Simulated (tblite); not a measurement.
```xyz
21
charge 0, multiplicity 1
C    -0.6628   -1.9580   -0.8933
P    -0.5496   -0.2864   -0.1375
C    -1.7271   -0.4315    1.2540
Al   -0.9555    1.9527   -1.1357
C     1.0516   -0.3493    0.7141
C     1.7053    0.9862    0.9379
C     2.2473    0.0646   -0.0981
H    -0.5296   -2.7340   -0.1407
H     0.1059   -2.0542   -1.6579
H    -1.6394   -2.0643   -1.3631
H    -1.6745    0.4834    1.8421
H    -2.7349   -0.5276    0.8521
H    -1.4963   -1.2918    1.8815
H     0.3826    2.2100   -1.9160
H    -2.2500    1.5546   -1.9315
H    -1.1637    2.6916    0.2439
H     1.1798   -1.1232    1.4650
H     1.1633    1.8598    0.5919
H     2.2686    1.1392    1.8463
H     3.1886   -0.4310    0.0883
H     2.0817    0.3263   -1.1346
```

What structure does this define?

Formula C₅H₁₄AlP. As SMILES it reads `C[P+](C)([AlH3-])C1CC1`. The point group is C1. Coordination, clear cases only: 2 C tetrahedral.

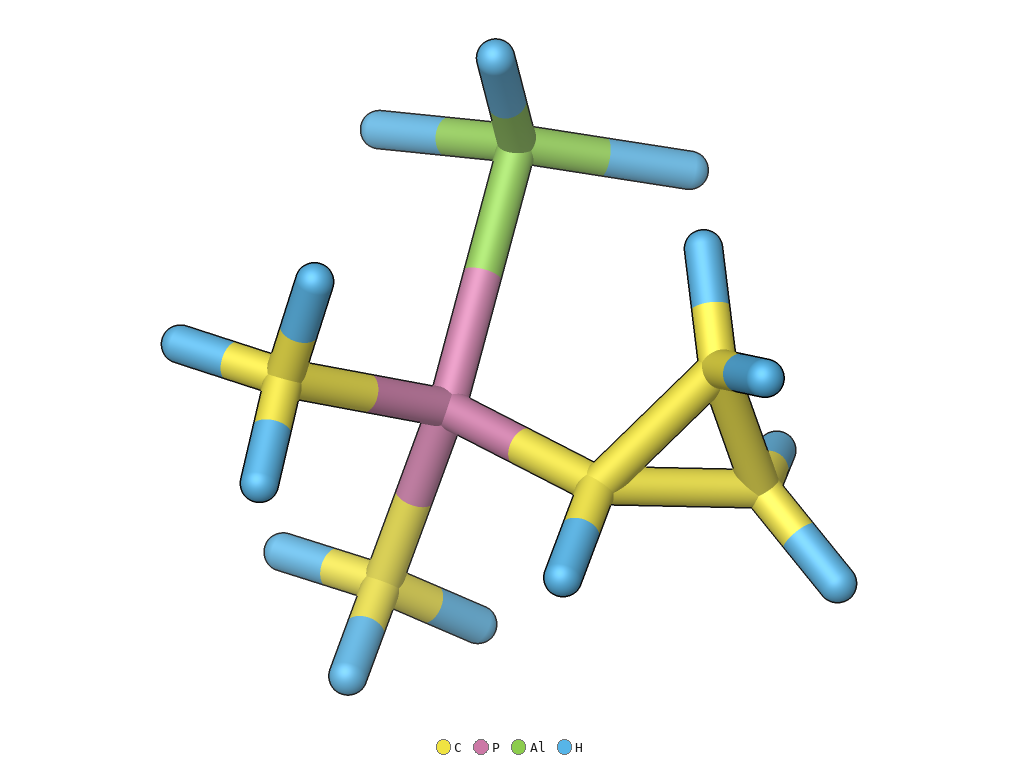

(Drawn from a calculation with tblite.)

The GFN2-xTB harmonic vibrations run behind this (21 atoms in its input) took 0.91 s (wall time) on one thread of Arm Neoverse V1, with a peak memory of 0.18 GiB. The host was shared with other jobs, which can slow a run.
